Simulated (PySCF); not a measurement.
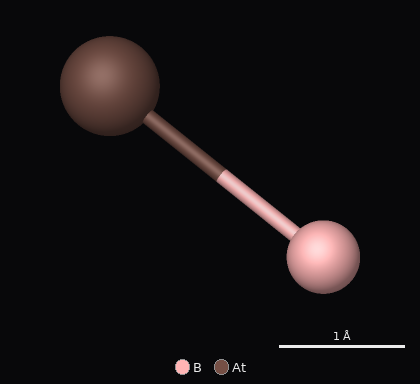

A diatomic species, drawn at its MN15/def2-SVP bond length. The species is neutral and a spin singlet. Program: PySCF 2.14.0; B def2-SVP, At def2-SVP with ECP60; scalar-relativistic core potentials.

Give the equilibrium distance, the harmonic wavenumber and the dissociation energy to ground-configuration atoms with CCSD/def2-SVP; M06/def2-SVP; MN15/def2-SVP; SCS-MP2/def2-SVP; r2SCAN/def2-SVP.

The species is BAt.

| level | r_e (Å) | ω_e (cm⁻¹) | D_e (eV) |
| --- | --- | --- | --- |
| CCSD/def2-SVP | 2.244 | 539 | 2.97 |
| M06/def2-SVP | 2.244 | 534 | 3.41 |
| MN15/def2-SVP | 2.225 | 547 | 3.55 |
| SCS-MP2/def2-SVP | 2.233 | 545 | 3.00 |
| r2SCAN/def2-SVP | 2.245 | 539 | 3.46 |
